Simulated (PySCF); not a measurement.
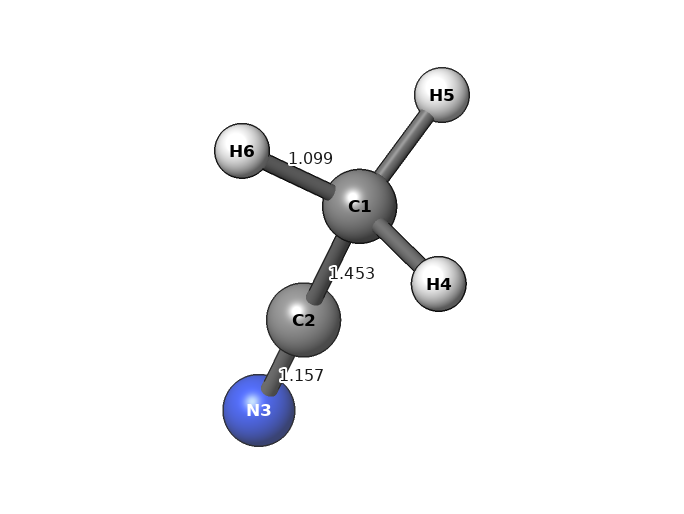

The numbers beside the sticks are distances in Å. Sticks don't show bond order. Computed geometry: PBE0-D3(BJ)/def2-SVP optimisation. No frequency run is at hand to confirm it as a minimum.

Which of the marked bonds are single, double, triple or aromatic?

Answer. C1–C2 single; C1–H6 single; C2–N3 triple.

Write the SMILES.

Answer. CC#N

Cost: the PBE0-D3(BJ)/def2-SVP geometry optimisation behind this (6 atoms in its input) took 3.5 s of wall time on one thread (processor not recorded).
